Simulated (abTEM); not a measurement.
# Intensity of 110 against tilt in Cr₃GaN

Cr₃GaN in the cubic space group Pm3̄m, a = 3.836 Å. A beam of 300 keV electrons is tilted in steps through the Bragg condition of 110 (1.0 on the axis, a tilt of 3.63 mrad), in a multislice simulation (abTEM) with the atoms at rest. It is also turned 37 mrad off the zone axis [001], so that at the Bragg condition 75 % or more of the intensity stays in the row of reflections through the direct beam and 110.

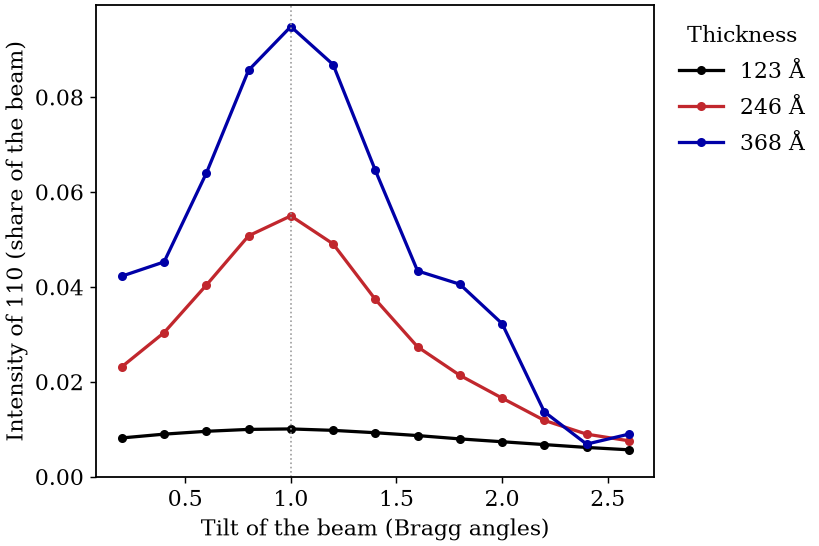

Behind 123 Å the curve is a single broad hump of 1.0 %. Behind 368 Å the highest value shown is 9.5 %, at the Bragg condition. The potential includes the change by bonding. With free atoms alone the curve for 368 Å would differ by up to 32 % of its highest value; such differences let electron diffraction measure bonding. The structure is taken as given: this run doesn't tell whether it is the form that the compound takes at room conditions.

The run (abTEM, rocking curves, Cr3GaN) took 15 s on 1 thread of Arm Neoverse V1, shared host.
